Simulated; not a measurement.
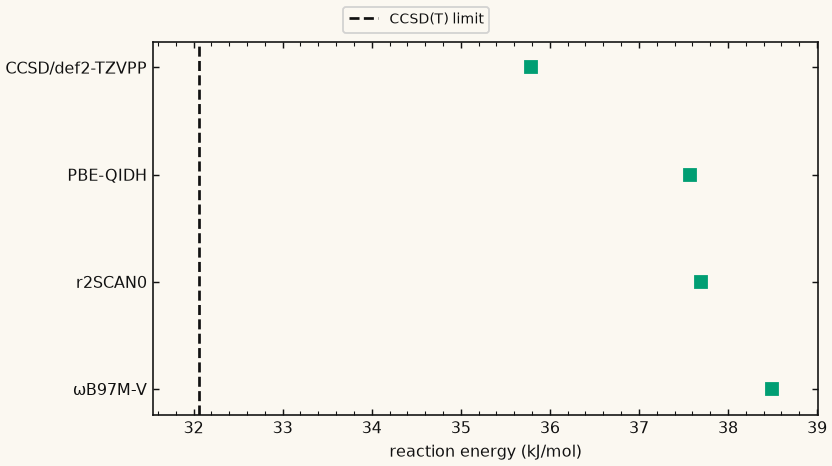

Electronic reaction energy of SnGeH₃F₃ ([F][Sn]([F])([F])[GeH3]) + GeH₃OI ([OH][GeH2][I]) → SnIF₃ ([F][Sn]([F])([F])[I]) + Ge₂H₆O ([OH][GeH2][GeH3]) (SMILES in brackets) at several levels (functionals in def2-TZVPP unless a basis is named), isolated molecules at PBE0-D4 triple-zeta geometries, minima by their frequencies, no zero-point or thermal terms. The line is frozen-core CCSD(T) at the basis limit (MP2 extrapolated from triple and quadruple zeta, plus CCSD(T) less MP2 in a smaller set). PBE-QIDH holds a correlation term that converges slowly with the basis, so part of the distance to the limit is basis error. No dispersion term is added to PBE-QIDH and r2SCAN0. The distance of CCSD/def2-TZVPP to the limit includes basis error. Core potentials past Kr.

Which level comes closest to the line (CCSD(T) limit), and which misses most?

Answer. Closest CCSD/def2-TZVPP (35.8 kJ/mol), against 32.1 kJ/mol; farthest ωB97M-V (38.5 kJ/mol).

What do zero-point energy and temperature add?

Answer. Zero-point change −1.3 kJ/mol; at 298.15 K and 1 bar the CCSD(T) limit plus thermal terms gives an enthalpy of reaction of 30.8 and a free energy of 32.4 kJ/mol (harmonic PBE0-D4 modes, ideal gas).

Caveats: no scalar relativity up to krypton; outer-core shells are correlated without core-valence functions, which makes the correlated values less sure; spin-orbit coupling is left out, and with Sn and I it can shift these values.
